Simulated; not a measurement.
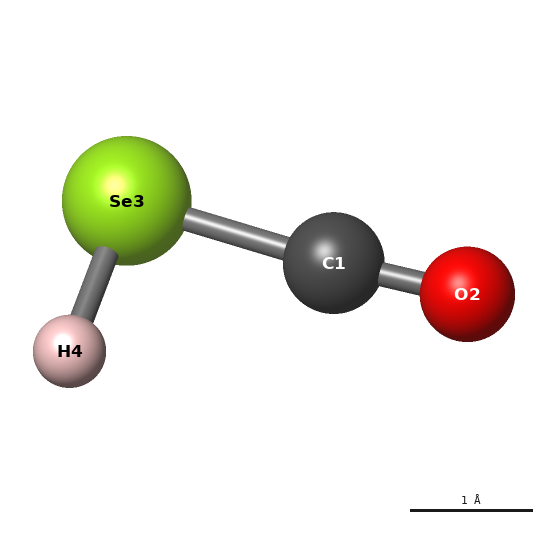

The view is orthographic, and the bar gives the scale. The species has charge +1 and is a spin singlet. The geometry was computed by an optimisation with PBE-D4/def2-SVP. No frequency run is at hand to confirm it as a minimum.

Reconstruct the coordinates (Å) as seen: x to the right, y up, z towards the viewer, origin at the mean of the atomic positions.

```xyz
4
CHOSe
C    0.69   0.12  -0.05
O    1.79  -0.14   0.14
Se  -1.01   0.63  -0.40
H   -1.48  -0.61   0.31
```

Cost: the run behind this (4 atoms in its input) took 8.5 s of wall time on 2 threads of Intel Xeon Platinum 8488C. The host was shared, and the program was a development build.
